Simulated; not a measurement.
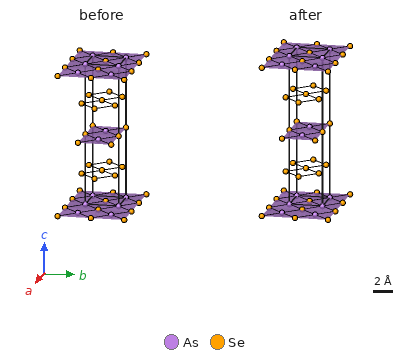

The structure of a crystal of AsSe3 (built on the TiAl3 (D0_22)_139 type) before (left) and after (right) a relaxation, at one scale.

Style: polyhedral. Shown: the conventional cell (2 times the calculation's cell), repeated 2 × 1 × 1 with one cell outlined, slightly off an axis. Lengths and directions refer to the drawn axes.

Case: TiAl3 (D0_22) type (I4/mmm, No. 139).

Level of theory: DFT PBE, scalar-relativistic, plane waves, PAW.

The input:
```yaml
crystal:
  lattice:
    - [-1.8688973531, 1.8688973531, 7.9432640402]
    - [1.8688973531, -1.8688973531, 7.9432640402]
    - [1.8688973531, 1.8688973531, -7.9432640402]
  atoms:
    - { symbol: As, position: [0.0, 0.0, 0.0] }
    - { symbol: Se, position: [0.5, 0.5, 0.0] }
    - { symbol: Se, position: [0.25, 0.75, 0.5] }
    - { symbol: Se, position: [0.75, 0.25, 0.5] }
basis:
  ecutwfc: 420
kpoints:
  mp_grid: { grid: [18, 18, 18] }
hamiltonian:
  xc: pbe
scf:
  occupations: { method: gaussian, width: 0.1 }
output:
  forces: true
  stress: true
  eigenvalues: true
relax:
  adjacent_minimum: "off"
  f_tol: 0.01
  max_steps: 80
  cell: { stress_tol: 0.05 }
```

Run as
```bash
dft run input.yaml --threads 1 --pin off --max-ram 2560MiB --backend cpu --events-out ev --progress --plain --runs-dir out
```

> What changed between the two?

The run was cut off at its time limit before the relaxation converged, so the last structure is only a point on the way. The atoms keep their places relative to the cell (all moves are under 0.005 Å). The drawn cell changes as follows: a = b 3.738 → 3.719 Å (−0.5 %), c 15.887 → 16.811 Å (+5.8 %); the volume changes by +4.7 %. Near-neighbour distances that change, for instance: As1–Se2 2.643 → 2.629 Å, Se3–Se4 2.643 → 2.629 Å. The space group stays I4/mmm (No. 139). After 5 geometry steps the energy has fallen by 2.1 meV per atom. All forces vanish by symmetry, so only the cell relaxes. Pressure: −0.65 GPa at the start and −0.02 GPa at the end. Cost: 18 min on 1 thread of AMD EPYC 7R43 64-Core Processor (Zen 3), on a shared host, peak memory 1.5 GiB.
